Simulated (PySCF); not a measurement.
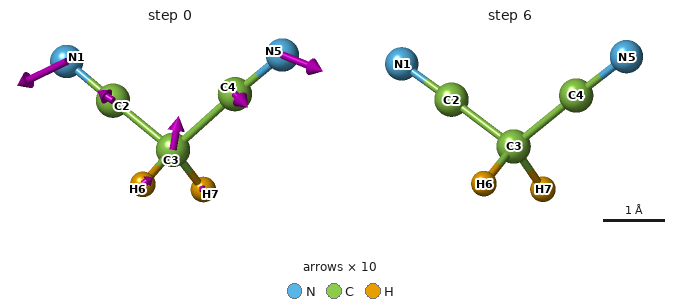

The structure of C$_{3}$H$_{2}$N$_{2}$ before (left) and after (right) a relaxation, at one scale. The purple arrows give the displacements, magnified 10 times.

Style: ball-and-stick. Shown at a tilt.

The start comes from GFN2-xTB. Its atoms were then displaced at random by about 0.01 Å.

The calculation used PySCF, PBE0-D3(BJ)/def2-SVP geometry optimisation, gas phase. 

What changed between the two?

Answer. The largest move after the best rigid fit is that of N1, 0.11 Å. By element the largest moves are N 0.11 Å, C 0.06 Å, H 0.02 Å. Among the contacts that change: C4–N5 1.116 → 1.155 Å, C3–C4 1.490 → 1.461 Å, N1–C2 1.129 → 1.155 Å, C3–H6 1.084 → 1.103 Å. Among the angles between lasting bonds that change: C2–C3–C4 108.2° → 113.3°, H6–C3–H7 111.5° → 107.0°. The energy falls by 0.216 eV in 6 geometry steps.

Time and hardware: the PBE0-D3(BJ)/def2-SVP geometry optimisation behind this (7 atoms in its input) took 12 s of wall time on one thread of Arm Neoverse V1, with a peak memory of 0.34 GiB. The host was shared with other jobs, which can slow a run.
